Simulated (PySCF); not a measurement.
## C$_{3}$H$_{4}$BFO$_{3}$: NMR shielding calculation

The run: NMR shielding calculation of C$_{3}$H$_{4}$BFO$_{3}$. Method and program: GIAO PBE0/pcSseg-1 NMR shielding, non-relativistic, gas phase (PySCF 2.14.0).

The geometry comes from this level: GFN2-xTB, MD frame at 1000 fs, 400 K. It belongs to a series of runs on one base structure; here: MD frame at 1000 fs, 400 K. Figures and captions count atoms from 1; the log counts them from 0 in places.

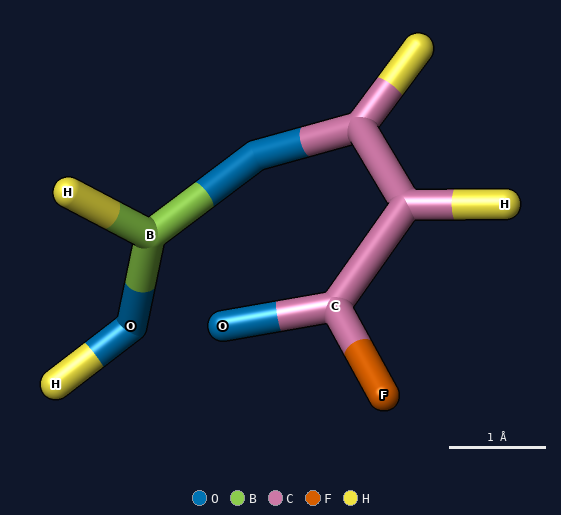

*The input geometry (stick view, seen at a tilt).*

**Key numbers**

- outcome: converged
- total energy: −466.602799 hartree
- HOMO: −7.68 eV
- LUMO: −1.99 eV
- dipole moment: 1.90 D
- isotropic shielding, O: −4.8 to 219.0 ppm
- isotropic shielding, B: 88.1 ppm
- isotropic shielding, C: 7.4 to 100.2 ppm
- isotropic shielding, F: 156.2 ppm
- isotropic shielding, H: 23.9 to 27.7 ppm
- hardware: 1 CPU thread, shared host
- wall time: 28 s
- peak memory: 0.85 GiB

**Input**
```
{"job": {"kind": "nmr", "xc": "PBE0", "basis": "pcSseg-1", "pop": false}, "charge": 0, "multiplicity": 1}
O     -1.053900    -2.006200     0.780400
B     -0.933600    -0.665000     0.918300
O      0.949800    -0.338600     0.903700
C      1.336100     0.141600    -0.113400
F      2.680100     0.038400    -0.161300
C      0.587400     0.799800    -1.081700
C     -0.780900     0.727600    -1.108800
O     -1.371200    -0.070500    -0.334700
H     -0.887000    -2.576100     1.585300
H     -1.112800    -0.130200     1.905000
H      1.141900     1.183300    -1.904900
H     -1.249300     1.327900    -1.827200
```

The first line tells a small driver script what to run in PySCF; the rest is the geometry in Å.

Launch command:
```bash
OMP_NUM_THREADS=1 python <driver script> task.json out
```

**Output**
```
coarse grid: 11168 points
cycle   1  E = -466.3052806787  dE =  1.725e+00  |g| = 1.104e+00  |ddm| = 3.163e+00
cycle   2  E = -465.9281568555  dE =  3.771e-01  |g| = 1.825e+00  |ddm| = 1.970e+00
cycle   3  E = -466.5122551999  dE = -5.841e-01  |g| = 2.260e-01  |ddm| = 1.403e+00
cycle   4  E = -466.5214576135  dE = -9.202e-03  |g| = 8.837e-02  |ddm| = 2.072e-01
cycle   5  E = -466.5227194805  dE = -1.262e-03  |g| = 2.356e-02  |ddm| = 6.123e-02
cycle   6  E = -466.5228263163  dE = -1.068e-04  |g| = 6.096e-03  |ddm| = 2.050e-02
cycle   7  E = -466.5228321514  dE = -5.835e-06  |g| = 2.744e-03  |ddm| = 5.431e-03
final grid: 111552 points
cycle   8  E = -466.6027654514  dE = -2.497e-05  |g| = 1.355e-02  |ddm| = 2.396e-02
cycle   9  E = -466.6026954227  dE =  7.003e-05  |g| = 2.351e-02  |ddm| = 2.276e-02
cycle  10  E = -466.6027980008  dE = -1.026e-04  |g| = 1.554e-03  |ddm| = 1.607e-02
cycle  11  E = -466.6027985242  dE = -5.235e-07  |g| = 4.202e-04  |ddm| = 1.485e-03
cycle  12  E = -466.6027985541  dE = -2.983e-08  |g| = 1.043e-04  |ddm| = 3.838e-04
cycle  13  E = -466.6027985561  dE = -2.050e-09  |g| = 1.584e-05  |ddm| = 9.511e-05
cycle  14  E = -466.6027985561  dE = -2.319e-11  |g| = 1.265e-05  |ddm| = 1.681e-05
```

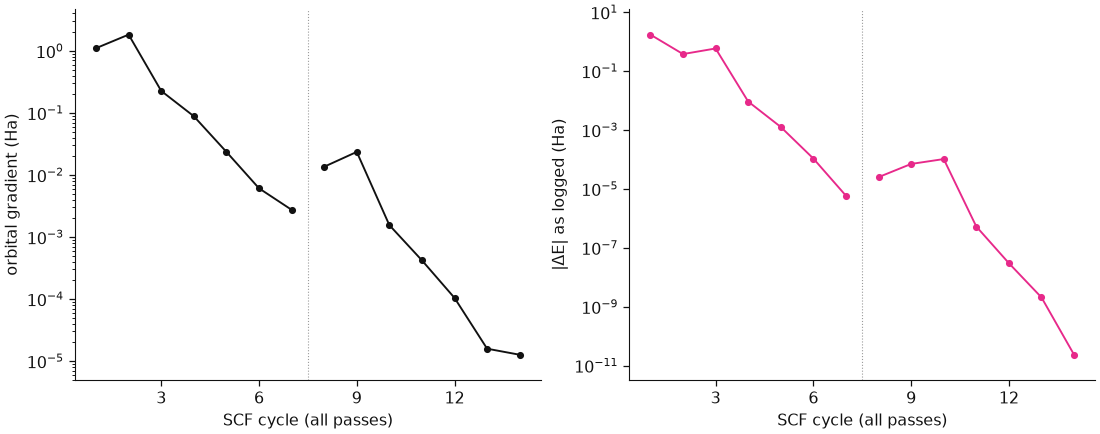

*Convergence of the self-consistent field: orbital gradient and size of the energy change against the SCF cycle. The dotted line marks the change from a coarse to the final integration grid.*

The first 7 cycles use a coarse grid, the final grid takes over at cycle 8, and the field converges after 14 cycles in all.

```
converged SCF energy = -466.6027985561

GIAO shielding tensors (ppm)
atom      isotropic    diamagn.    paramagn.     s11        s22        s33       span
  0 O      218.996     385.766    -166.769    155.100    228.229    273.659    118.559
  1 B       88.116     188.589    -100.472     61.374     94.688    108.287     46.913
  2 O       -4.751     406.462    -411.213   -181.966    -92.419    260.133    442.099
  3 C       13.951     250.425    -236.474    -82.654     60.636     63.871    146.525
  4 F      156.206     475.850    -319.644      3.531    171.585    293.502    289.971
  5 C      100.178     260.939    -160.761     15.364    127.281    157.890    142.526
  6 C        7.409     249.251    -241.842   -116.527     18.190    120.564    237.091
  7 O       95.015     395.648    -300.633    -80.461     37.088    328.417    408.879
  8 H       26.946      27.810      -0.864     20.858     22.973     37.007     16.149
  9 H       27.713      31.418      -3.705     25.538     27.403     30.196      4.658
 10 H       27.204      30.869      -3.664     25.290     27.550     28.772      3.482
 11 H       23.878      29.182      -5.304     21.683     22.412     27.537      5.854
```

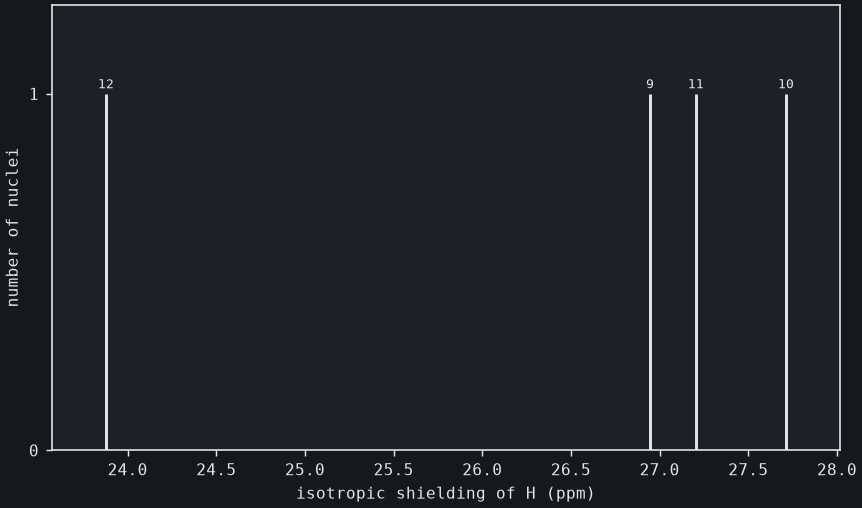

*Isotropic shieldings of the hydrogen nuclei in this fixed geometry, labelled by atom number; shielding grows to the right, so chemical shift grows to the left.*

The least shielded is H12 (23.9 ppm), the most shielded H10 (27.7 ppm).
